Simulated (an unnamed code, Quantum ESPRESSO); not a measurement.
# Mode couplings of ZrTi in the Bh ordering in a second program

What λ does ph.x give for ZrTi in the Bh ordering, and how does it hang on the broadening? The first relaxation steps of the session are not shown, so no cell shown is the starting entry, unless a step says so.

Calculated with the unnamed code and Quantum ESPRESSO 7.5; DFT PBEsol, scalar-relativistic, plane waves, PAW, in the first sound run; inputs show where later runs differ.

The structure was built from a prototype and need not be the compound's stable phase.

## (1) The cell after earlier relaxation steps

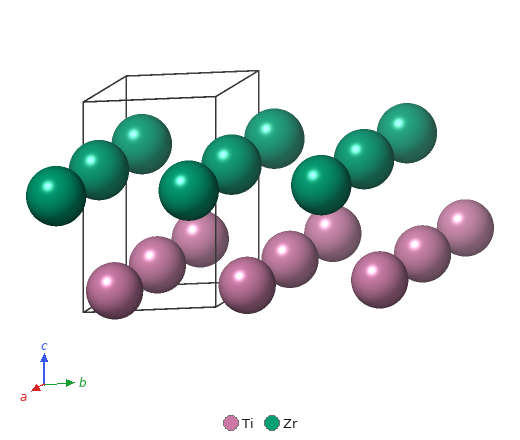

The starting structure, seen slightly off an axis (titanium pink, zirconium teal). 3×3×1 cells are drawn.

## (2) Relaxing tightly for phonons

Residual forces and stress shift phonon frequencies, so the cell is relaxed again, with tight thresholds and the mesh and smearing of this input. Earlier relaxation steps are not shown.

Contents of input.yaml:

```yaml
crystal:
  lattice:
    - [3.058942337, -2.8769e-06, 0.0]
    - [-1.5294686771, 2.649123211, 0.0]
    - [0.0, 0.0, 4.8584108723]
  atoms:
    - { symbol: Ti, position: [0.3333333333, 0.6666666667, 0.25] }
    - { symbol: Zr, position: [0.6666666667, 0.3333333333, 0.75] }
kpoints:
  mp_grid: { grid: [12, 12, 6] }
hamiltonian:
  xc: pbesol
scf:
  occupations: { method: methfessel_paxton, width: 0.2 }
output:
  forces: true
  stress: true
  eigenvalues: true
relax:
  adjacent_minimum: "off"
  f_tol: 0.001
  max_steps: 60
  cell: { stress_tol: 0.01 }
```

Started as:

```console
> dft run input.yaml --threads 4 --pin off --max-ram 8192MiB --backend cpu --events-out ev --progress --plain --runs-dir out
```

Numbers of over 12 decimals in the logs are rounded to 6 here.

Output:

```text
[the first part of the log is left out]
  E_xc         = -257.376431
  E_vxc        = -312.142191  (∫ρ·V_xc dr)
  E_paw        = -3922.789964  (= ΣΔE_a)
  E_vpaw       = -252.331474  (= ΣTr[D̂ρ^β])
  E_aug_tail   = 0.000145  (compensation charges beyond the density's cutoff)
  E_ewald      = -2217.824740
  E_core_change = 0.305105  (= ΣΔE_core)
  E_smearing   = 0.000612  (= −TS)
  E_closure    = 0.000000  (closes the sum)
  Σ components = -6602.377687   (vs F -6602.377687, Δ=0.00e0)
--- Forces (eV/Å), atoms counted from 1 ---
  atom   1  Ti     0.00000000    -0.00000000     0.00000000
  atom   2  Zr    -0.00000000     0.00000000     0.00000000
  max |Σ_I F_I| component: 1.84e-16 eV/Å
--- Stress (GPa, compression-positive) ---
        0.000001       0.000000       0.000000
        0.000000       0.000001       0.000000
        0.000000       0.000000      -0.000242
  P = ⅓ Tr σ = -0.0001 GPa (-0.001 kbar)
--- Band table (eV; the first three rows and the last of 76) ---
  k-point 0: bands = ["-42.5653", "-34.2615", "-19.0121", "-18.7207", "-18.7207", "-12.3861", "-11.7550", "-11.7550", "8.1812", "11.1394", "14.8549", "14.8549", "15.0082", "15.2794", "15.6166", "15.6166"]
  k-point 1: bands = ["-42.5652", "-34.2620", "-19.0060", "-18.7206", "-18.7206", "-12.3997", "-11.7553", "-11.7553", "8.4242", "11.0964", "14.7645", "14.7645", "14.8010", "14.9230", "15.3388", "15.3388"]
  k-point 2: bands = ["-42.5650", "-34.2630", "-18.9939", "-18.7204", "-18.7204", "-12.4269", "-11.7557", "-11.7557", "9.0967", "10.7939", "14.2243", "14.5051", "14.6872", "14.6872", "15.0256", "15.0256"]
  k-point 75: bands = ["-42.5148", "-34.0761", "-18.9498", "-18.9452", "-18.9403", "-12.5520", "-12.5408", "-12.2044", "12.4957", "12.5074", "13.0759", "13.1481", "13.9541", "14.1643", "15.8933", "15.9775"]
--- Relaxed structure (4 steps of the walk, 4 accepted, 1 SCFs on fresh bases) ---
  F+E_penalty+E_count = -6602.37768673 eV   max|allowed force component| = 1.298e-16 eV/Å   (the final SCF, on the basis selected at the relaxed cell)
  cell:  # Å, volume = 39.3634 Å³
    - [3.060042, -2.8778951039804484e-6, 0.0]
    - [-1.530019, 2.650076, 0.0]
    - [0.0, 0.0, 4.854080]
  atoms:
    - { symbol: Ti, position: [0.333333, 0.666667, 0.25] }
    - { symbol: Zr, position: [0.666667, 0.333333, 0.75] }
```

Run time: 5.6 s. Hardware: 4 threads of Arm Neoverse V2, shared host; peak memory 0.41 GiB; 21 s of CPU time.

Little changed from the start: no atom moved by 0.005 Å and no cell edge by 0.1 %.

This step gave:

* pressure: -7.98e-5 GPa
* volume per atom: 19.68 Å³
* metallic on mesh: yes
* gap on the k-mesh: 0 eV

The largest force is now zero by symmetry and the largest stress component 2.4e-4 GPa.

## (3) Ground state with pw.x

ph.x needs a tightly converged ground state on the same k mesh; the cell is that of the step before.

This step: DFT PBEsol, scalar-relativistic, plane waves, GBRV ultrasoft pseudopotentials (Quantum ESPRESSO 7.5).

Contents of pw.in:

```
&CONTROL
  calculation = 'scf'
  prefix      = 'x'
  outdir      = './tmp'
  pseudo_dir  = './pseudo'
  tprnfor     = .true.
  tstress     = .true.
/
&SYSTEM
  ibrav       = 0
  nat         = 2
  ntyp        = 2
  ecutwfc     = 45.0
  ecutrho     = 360.0
  occupations = 'smearing'
  smearing    = 'gaussian'
  degauss     = 0.01469973
  nbnd        = 22
/
&ELECTRONS
  conv_thr    = 1.0d-11
  mixing_beta = 0.5
/
ATOMIC_SPECIES
 Ti     47.8670  Ti.upf
 Zr     91.2240  Zr.upf
CELL_PARAMETERS angstrom
     3.060042465   -0.000002878    0.000000000
    -1.530018740    2.650075950    0.000000000
     0.000000000    0.000000000    4.854080387
ATOMIC_POSITIONS crystal
 Ti     0.333333333   0.666666667   0.250000000
 Zr     0.666666667   0.333333333   0.750000000
K_POINTS automatic
 8 8 4 0 0 0
```

Started as:

```console
> OMP_NUM_THREADS=1 mpirun -n 4 pw.x -nk 4 -in pw.in > pw.x.log
```

Output:

```text
Program PWSCF v.7.5

     This program is part of the open-source Quantum ESPRESSO suite
     for quantum simulation of materials; please cite
         "P. Giannozzi et al., J. Phys.:Condens. Matter 21 395502 (2009);
         "P. Giannozzi et al., J. Phys.:Condens. Matter 29 465901 (2017);
         "P. Giannozzi et al., J. Chem. Phys. 152 154105 (2020);
     in publications or presentations arising from this work. More details at

     Message from routine setup:
     using ibrav=0 with symmetry is DISCOURAGED, use correct ibrav instead

     G-vector sticks info
     --------------------
     sticks:   dense  smooth     PW     G-vecs:    dense   smooth      PW
     Sum         835     421    121                30637    10827    1833

     Using Slab Decomposition

     bravais-lattice index     =            0
     lattice parameter (alat)  =       5.7826  a.u.
     unit-cell volume          =     265.6373 (a.u.)^3
     number of atoms/cell      =            2
     number of atomic types    =            2
     number of electrons       =        24.00
     number of Kohn-Sham states=           22
     kinetic-energy cutoff     =      45.0000  Ry
     charge density cutoff     =     360.0000  Ry
     scf convergence threshold =      1.0E-11
     mixing beta               =       0.5000
     number of iterations used =            8  plain     mixing
     Exchange-correlation= SLA  PW   PSX  PSC
                           (   1   4  10   8   0   0   0)

     celldm(1)=   5.782642  celldm(2)=   0.000000  celldm(3)=   0.000000
     celldm(4)=   0.000000  celldm(5)=   0.000000  celldm(6)=   0.000000

     crystal axes: (cart. coord. in units of alat)
               a(1) = (   1.000000  -0.000001   0.000000 )
               a(2) = (  -0.499999   0.866026   0.000000 )
               a(3) = (   0.000000   0.000000   1.586279 )

     reciprocal axes: (cart. coord. in units 2 pi/alat)
               b(1) = (  1.000001  0.577349 -0.000000 )
               b(2) = (  0.000001  1.154701 -0.000000 )
               b(3) = ( -0.000000 -0.000000  0.630406 )

     PseudoPot. # 1 for Ti read from file:
     ./pseudo/Ti.upf
     Pseudo is Ultrasoft + core correction, Zval = 12.0
     Using radial grid of  851 points,  6 beta functions with:
                l(1) =   0
                l(2) =   0
                l(3) =   1
                l(4) =   1
                l(5) =   2
                l(6) =   2
     Q(r) pseudized with  6 coefficients,  rinner =    1.000   1.000   1.000
                                                       1.000   1.000

     PseudoPot. # 2 for Zr read from file:
     ./pseudo/Zr.upf
     Pseudo is Ultrasoft + core correction, Zval = 12.0
     Using radial grid of  887 points,  6 beta functions with:
                l(1) =   0
                l(2) =   0
                l(3) =   1
                l(4) =   1
                l(5) =   2
                l(6) =   2
     Q(r) pseudized with  6 coefficients,  rinner =    1.200   1.200   1.200
                                                       1.200   1.200

     atomic species   valence    mass     pseudopotential
     Ti               12.00    47.86700     Ti( 1.00)
     Zr               12.00    91.22400     Zr( 1.00)

      6 Sym. Ops. (no inversion) found ( 3 have fractional translation)

   Cartesian axes

     site n.     atom                  positions (alat units)
         1        Ti     tau(   1) = (   0.0000005   0.5773503   0.3965697  )
         2        Zr     tau(   2) = (   0.5000003   0.2886747   1.1897091  )

     number of k points=    36  Gaussian smearing, width (Ry)=  0.0147
                       cart. coord. in units 2pi/alat
        k(    1) = (   0.0000000   0.0000000   0.0000000), wk =   0.0078125
        k(    2) = (   0.0000000   0.0000000   0.1576016), wk =   0.0156250
        k(    3) = (   0.0000000   0.0000000  -0.3152031), wk =   0.0078125
        k(    4) = (   0.0000001   0.1443376   0.0000000), wk =   0.0468750
        k(    5) = (   0.0000001   0.1443376   0.1576016), wk =   0.0937500
        k(    6) = (   0.0000001   0.1443376  -0.3152031), wk =   0.0468750
        k(    7) = (   0.0000003   0.2886751   0.0000000), wk =   0.0468750
        k(    8) = (   0.0000003   0.2886751   0.1576016), wk =   0.0937500
        k(    9) = (   0.0000003   0.2886751  -0.3152031), wk =   0.0468750
        k(   10) = (   0.0000004   0.4330127   0.0000000), wk =   0.0468750
        k(   11) = (   0.0000004   0.4330127   0.1576016), wk =   0.0937500
        k(   12) = (   0.0000004   0.4330127  -0.3152031), wk =   0.0468750
        k(   13) = (  -0.0000005  -0.5773503   0.0000000), wk =   0.0234375
        k(   14) = (  -0.0000005  -0.5773503   0.1576016), wk =   0.0468750
        k(   15) = (  -0.0000005  -0.5773503  -0.3152031), wk =   0.0234375
        k(   16) = (   0.1250002   0.2165062   0.0000000), wk =   0.0468750
[...]
k(   29) = (   0.1249997  -0.3608440   0.1576016), wk =   0.0937500
        k(   30) = (   0.1249997  -0.3608440  -0.3152031), wk =   0.0468750
        k(   31) = (   0.2500004   0.4330125   0.0000000), wk =   0.0468750
        k(   32) = (   0.2500004   0.4330125   0.1576016), wk =   0.0937500
        k(   33) = (   0.2500004   0.4330125  -0.3152031), wk =   0.0468750
        k(   34) = (   0.2500005   0.5773500   0.0000000), wk =   0.0468750
        k(   35) = (   0.2500005   0.5773500   0.1576016), wk =   0.0937500
        k(   36) = (   0.2500005   0.5773500  -0.3152031), wk =   0.0468750

     Dense  grid:    30637 G-vectors     FFT dimensions: (  36,  36,  60)

     Smooth grid:    10827 G-vectors     FFT dimensions: (  25,  25,  40)

     Check: negative core charge=   -0.000010

     Initial potential from superposition of free atoms

     starting charge      22.9980, renormalised to      24.0000

     negative rho (up, down):  6.475E-02 0.000E+00
     Starting wfcs are   23 randomized atomic wfcs

     Self-consistent Calculation

     iteration #  1     ecut=    45.00 Ry     beta= 0.50
     Davidson diagonalization with overlap
     ethr =  1.00E-02,  avg # of iterations =  4.8

     negative rho (up, down):  6.264E-02 0.000E+00

     total energy              =    -216.92749086 Ry
     estimated scf accuracy    <       2.40734308 Ry

     iteration #  2     ecut=    45.00 Ry     beta= 0.50
     Davidson diagonalization with overlap
     ethr =  1.00E-02,  avg # of iterations =  2.6

     negative rho (up, down):  6.207E-02 0.000E+00

     total energy              =    -217.63714054 Ry
[...]
total energy              =    -218.26737686 Ry
     estimated scf accuracy    <       0.00000003 Ry

     iteration # 14     ecut=    45.00 Ry     beta= 0.50
     Davidson diagonalization with overlap
     ethr =  4.26E-11,  avg # of iterations =  1.9

     negative rho (up, down):  6.266E-02 0.000E+00

     total energy              =    -218.26737687 Ry
     estimated scf accuracy    <          3.8E-11 Ry

     iteration # 15     ecut=    45.00 Ry     beta= 0.50
     Davidson diagonalization with overlap
     ethr =  1.58E-13,  avg # of iterations =  3.3

     negative rho (up, down):  6.266E-02 0.000E+00

     End of self-consistent calculation

          k = 0.0000 0.0000 0.0000 (  1387 PWs)   bands (ev):

   -42.4702 -34.1753 -18.9064 -18.6248 -18.6248 -12.2949 -11.6712 -11.6712
     8.2778  11.2405  14.9537  14.9537  15.1146  15.3797  15.7165  15.7165
    15.8225  15.8225  18.6608  18.6608  23.5408  25.8630

          k = 0.0000 0.0000 0.1576 (  1352 PWs)   bands (ev):

   -42.4700 -34.1763 -18.8942 -18.6246 -18.6246 -12.3221 -11.6717 -11.6717
     8.8118  11.0984  14.5940  14.8096  14.8096  14.8183  15.2813  15.2813
    16.4975  16.4975  18.6959  18.6959  24.7183  25.6746

          k = 0.0000 0.0000-0.3152 (  1340 PWs)   bands (ev):

   -42.4699 -34.1773 -18.8821 -18.6245 -18.6245 -12.3493 -11.6721 -11.6721
    10.0130  10.2189  14.2015  14.3143  14.8469  14.8469  14.9102  14.9102
    17.0205  17.0205  18.6265  18.6265  25.5119  25.5272

          k = 0.0000 0.1443 0.0000 (  1367 PWs)   bands (ev):

   -42.4637 -34.1517 -18.8967 -18.6720 -18.6360 -12.2737 -11.8482 -11.7101
     8.7237  11.6329  14.3406  14.5409  15.2475  15.2503  15.6121  15.6917
    15.7047  16.1459  18.7270  19.6408  23.4697  26.8996

          k = 0.0000 0.1443 0.1576 (  1352 PWs)   bands (ev):

   -42.4635 -34.1525 -18.8866 -18.6724 -18.6357 -12.2963 -11.8471 -11.7107
     9.2309  11.5090  13.8954  14.4138  14.7815  15.0466  15.3454  15.5008
    16.5001  16.5919  18.6529  19.0334  24.9434  26.6061

          k = 0.0000 0.1443-0.3152 (  1340 PWs)   bands (ev):

   -42.4634 -34.1534 -18.8765 -18.6728 -18.6355 -12.3187 -11.8462 -11.7114
    10.4820  10.5011  13.8989  13.9778  14.7839  14.8382  15.0756  15.1818
    17.0874  17.1508  18.4277  18.5470  25.9962  26.6822

          k = 0.0000 0.2887 0.0000 (  1351 PWs)   bands (ev):

   -42.4479 -34.0941 -18.8732 -18.7846 -18.6627 -12.2583 -12.2220 -11.8026
     9.8646  12.2401  13.2878  13.7232  14.8975  15.1719  15.3346  15.9836
    16.4666  17.4185  18.8280  21.4007  23.1337  25.6761

          k = 0.0000 0.2887 0.1576 (  1349 PWs)   bands (ev):

   -42.4478 -34.0946 -18.8684 -18.7861 -18.6624 -12.2577 -12.2299 -11.8037
    10.2369  12.1913  13.0149  13.8612  14.5338  15.2516  15.2806  15.9694
    16.8627  17.4446  18.5820  19.7470  24.5840  26.4947

          k = 0.0000 0.2887-0.3152 (  1354 PWs)   bands (ev):

[...]
17.6564  17.9027  17.9849  18.3472  25.9664  27.1378

          k = 0.0000 0.4330 0.0000 (  1358 PWs)   bands (ev):

[...]
17.8446  18.8770  19.2388  22.2414  22.9066  23.7245

          k = 0.0000 0.4330 0.1576 (  1354 PWs)   bands (ev):

[...]
17.7798  18.1022  19.4108  20.2358  23.1979  25.5597

          k = 0.0000 0.4330-0.3152 (  1356 PWs)   bands (ev):

[...]
17.5565  18.1389  18.5709  19.4342  23.9826  25.7198

          k =-0.0000-0.5774 0.0000 (  1352 PWs)   bands (ev):

[...]
18.8238  18.8873  20.4095  21.4215  23.4293  23.4297

          k =-0.0000-0.5774 0.1576 (  1358 PWs)   bands (ev):

[...]
17.9989  18.4058  20.3069  20.4178  22.9908  24.4014

          k =-0.0000-0.5774-0.3152 (  1348 PWs)   bands (ev):

[...]
17.3285  18.0558  19.3013  20.4214  22.9553  24.6621

          k = 0.1250 0.2165 0.0000 (  1354 PWs)   bands (ev):

[...]
16.0126  17.1572  18.6943  21.0128  23.2877  26.9155

          k = 0.1250 0.2165 0.1576 (  1348 PWs)   bands (ev):

[...]
k = 0.1250 0.2165-0.3152 (  1342 PWs)   bands (ev):

[...]
k = 0.1250 0.3608 0.0000 (  1352 PWs)   bands (ev):

[...]
k = 0.1250 0.3608 0.1576 (  1353 PWs)   bands (ev):

[...]
k = 0.1250 0.3608-0.3152 (  1360 PWs)   bands (ev):

[...]
k = 0.1250 0.5052 0.0000 (  1351 PWs)   bands (ev):

[...]
k = 0.1250 0.5052 0.1576 (  1357 PWs)   bands (ev):

[...]
k = 0.1250 0.5052-0.3152 (  1356 PWs)   bands (ev):

[...]
k = 0.1250-0.5052 0.0000 (  1351 PWs)   bands (ev):

[...]
k = 0.1250-0.5052 0.1576 (  1357 PWs)   bands (ev):

[...]
k = 0.1250-0.5052-0.3152 (  1356 PWs)   bands (ev):

[...]
k = 0.1250-0.3608 0.0000 (  1352 PWs)   bands (ev):

[...]
k = 0.1250-0.3608 0.1576 (  1353 PWs)   bands (ev):

[...]
k = 0.1250-0.3608-0.3152 (  1360 PWs)   bands (ev):

[...]
k = 0.2500 0.4330 0.0000 (  1362 PWs)   bands (ev):

[...]
k = 0.2500 0.4330 0.1576 (  1355 PWs)   bands (ev):

[...]
17.3736  18.0749  20.4721  21.2353  23.3906  23.9961

          k = 0.2500 0.4330-0.3152 (  1354 PWs)   bands (ev):

   -42.4253 -34.0113 -18.8866 -18.8443 -18.7622 -12.5844 -12.1616 -12.1398
    11.7697  12.4578  13.5673  13.6066  13.9398  14.3666  15.6940  16.0307
    17.7275  18.6316  18.9951  21.3442  24.3017  24.9577

          k = 0.2500 0.5774 0.0000 (  1356 PWs)   bands (ev):

   -42.4207 -33.9941 -18.8843 -18.8333 -18.7995 -12.6032 -12.2987 -12.1310
    12.2063  12.5533  12.7053  13.2349  14.2550  14.6466  15.7989  17.5322
    17.9324  18.1616  20.2694  21.3159  21.6315  25.7428

          k = 0.2500 0.5774 0.1576 (  1366 PWs)   bands (ev):

   -42.4207 -33.9939 -18.8866 -18.8368 -18.8003 -12.5983 -12.2974 -12.1245
    12.1005  12.7547  13.0062  13.1070  14.2270  14.4890  15.8214  17.0879
    17.5479  18.2763  20.5537  21.4230  22.5568  24.2691

          k = 0.2500 0.5774-0.3152 (  1352 PWs)   bands (ev):

   -42.4207 -33.9938 -18.8889 -18.8403 -18.8009 -12.5936 -12.2959 -12.1181
    12.0629  12.6783  13.2073  13.5856  14.0176  14.2644  16.0885  16.1318
    17.4717  18.7231  19.9021  22.6029  23.0650  23.7884

     the Fermi energy is    14.1981 ev

!    total energy              =    -218.26737687 Ry
     estimated scf accuracy    <          2.6E-12 Ry
     smearing contrib. (-TS)   =      -0.00268460 Ry
     internal energy E=F+TS    =    -218.26469227 Ry

     The total energy is F=E-TS. E is the sum of the following terms:
     one-electron contribution =     -57.52608049 Ry
     hartree contribution      =      37.83712855 Ry
     xc contribution           =     -35.56862852 Ry
     ewald contribution        =    -163.00711181 Ry

     convergence has been achieved in  15 iterations

     negative rho (up, down):  6.266E-02 0.000E+00

     Forces acting on atoms (cartesian axes, Ry/au):

     atom    1 type  1   force =     0.00000000    0.00000000   -0.00000000
     atom    2 type  2   force =     0.00000000    0.00000000    0.00000000

     Total force =     0.000000     Total SCF correction =     0.000000

     Computing stress (Cartesian axis) and pressure

     negative rho (up, down):  6.266E-02 0.000E+00
          total   stress  (Ry/bohr**3)                   (kbar)     P=        0.06
   0.00000577  -0.00000000   0.00000000            0.85       -0.00        0.00
  -0.00000000   0.00000577   0.00000000           -0.00        0.85        0.00
   0.00000000   0.00000000  -0.00001033            0.00        0.00       -1.52

     Writing all to output data dir ./tmp/x.save/ :
     XML data file, charge density, pseudopotentials, collected wavefunctions

   JOB DONE.
```

Numbers from this step:

- pressure: 0.006000 GPa

With these potentials, mesh and smearing the cell is at 0.0060 GPa.

[end of part 1 of 4]

[Logs are printed without paths, hosts, clocks, repeated set-up lines and the standing remarks that a program may print on its own settings, such as how far it seeks lower states.]

[Hosts, paths, dates, database ids (printed as entryN), source tags and the programs' standing remarks are cut or masked in the printed files.]
